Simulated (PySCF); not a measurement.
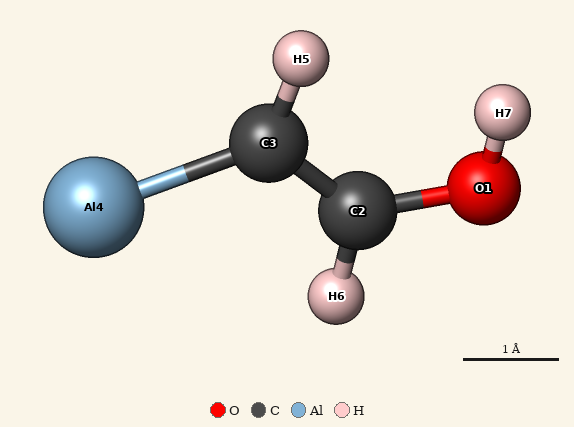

The structure as given in the input (ball-and-stick view, seen at a tilt; atoms are numbered from 1 in the order of the input). Sticks mark near contacts. Bond lengths as drawn: Al–C 1.97 Å, C–C 1.34 Å, C–H 1.09 Å, C–O 1.35 Å and H–O 0.96 Å.

# C$_{2}$H$_{3}$AlO: a changed input and its effect

System: C$_{2}$H$_{3}$AlO.
Method of run 1: RKS PBE-D4/def2-TZVPP, density fitting (PySCF 2.14.0).

The geometry comes from this level: PBE0-D4/def2-TZVP. Text and figures count atoms from 1; the logs count them from 0 in places.

Input, run 1:
```python
import json, numpy as np
from pyscf import gto, scf, dft, mp, cc
EV, BOHR = 27.211386245988, 0.529177210903
mol = gto.M(atom="""
O -0.795778 -1.985609 1.261444
C -0.653774 -0.875992 0.509044
C 0.414180 -0.074077 0.398725
Al 0.224933 1.461331 -0.815826
H 1.294299 -0.341950 0.990947
H -1.581592 -0.701070 -0.036225
H 0.026412 -2.136936 1.741961
""", basis="def2-tzvpp", charge=0, spin=0, max_memory=4335, verbose=0)
def mean_field(mol, dm=None):
    mf = dft.RKS(mol, xc="pbe").density_fit()
    mf.conv_tol = 1e-9; mf.grids.level = 4
    mf.kernel(dm0=dm)
    if not mf.converged: mf = mf.newton().run(mf.mo_coeff, mf.mo_occ)
    assert mf.converged
    return mf
def d4(mol):
    from pyscf.dispersion.dftd4 import DFTD4Dispersion
    real = gto.M(atom=[(mol.atom_pure_symbol(i), mol.atom_coord(i)) for i in range(7)], unit='B', charge=mol.charge, spin=None, basis='def2-svp', verbose=0)
    r = DFTD4Dispersion(real, xc="pbe", atm=True).get_dispersion(grad=True); return r["energy"], r["gradient"]
def energy_and_gradient(mol, dm=None):
    mf = mean_field(mol, dm); e, g = d4(mol)
    return mf, (mf.e_tot + e) * EV, (mf.nuc_grad_method().kernel()[:7] + g) * EV / BOHR
out = {}
mf = mean_field(mol); e = d4(mol)[0]
out.update(energy=(mf.e_tot + e) * EV, converged=True, dispersion=e * EV)
out['s2'] = mf.spin_square()[0]; out['nelec'] = mol.nelec
print(f"Total energy {out['energy']:.6f} eV, <S^2> {out['s2']:.4f}")
json.dump(out, open("out.json", "w"), default=float)
```

Command:
```bash
OMP_NUM_THREADS=2 python run.py
```

Hardware: 2 threads of Arm Neoverse V1, 23 GiB of memory available, shared host.

Output (run 1):
```
Total energy -10758.750130 eV, <S^2> 0.0000
```

The input of run 2 differs as follows (lines with − go, lines with + come):
```diff
-    mf = dft.RKS(mol, xc="pbe").density_fit()
+    mf = dft.RKS(mol, xc="b3lypg").density_fit()
-    r = DFTD4Dispersion(real, xc="pbe", atm=True).get_dispersion(grad=True); return r["energy"], r["gradient"]
+    r = DFTD4Dispersion(real, xc="b3lyp", atm=True).get_dispersion(grad=True); return r["energy"], r["gradient"]
```

Predict how the results change.

The total energies belong to different models, so their difference says nothing on which is more stable or more accurate. The functional changes from PBE to b3lypg.

Output (run 2):
```
Total energy -10768.163824 eV, <S^2> 0.0000
```

The two runs side by side:

| quantity | run 1 | run 2 |
| --- | --- | --- |
| outcome | converged | converged |
| total energy (hartree) | −395.376775 | −395.722722 |
| basis functions | 177 | 177 |
| wall time (shared host) | 17 s | 16 s |
